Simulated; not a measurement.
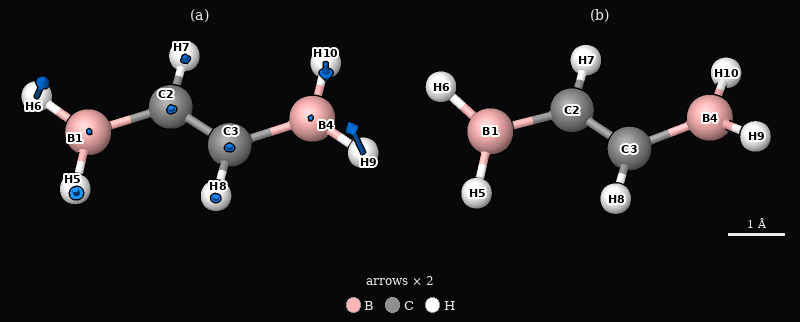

The structure of C2H6B2 before (left) and after (right) a relaxation, at one scale. The blue arrows give the displacements, magnified 2 times.

Style: ball-and-stick. Shown at a tilt.

The start comes from PBE-D4/def2-SVP.

Level of theory: RKS PBE0-D4/def2-TZVP. (force threshold 0.005 eV/Å; at most 150 steps)

**Describe what moved and what it gained.**

The energy falls by 5.02 kJ/mol in 18 accepted moves (21 points after the start). Largest force component: 0.69 eV/Å at the start, 0.0034 eV/Å at the end. The line search rejected the trial steps at points 11, 14, 16 of the run, counted from 0. The forces were under the threshold at step 4 (counted from 0), but the run went on from there. The largest move after the best rigid fit is that of H9, 0.45 Å. Largest moves by element: H 0.45 Å, C 0.11 Å, B 0.05 Å. Some distances before and after: B1–H5 1.218 → 1.197 Å, C2–C3 1.373 → 1.352 Å, C2–H7 1.108 → 1.091 Å, B1–C2 1.560 → 1.544 Å. The run took about 2.2 core-minutes on a shared host.
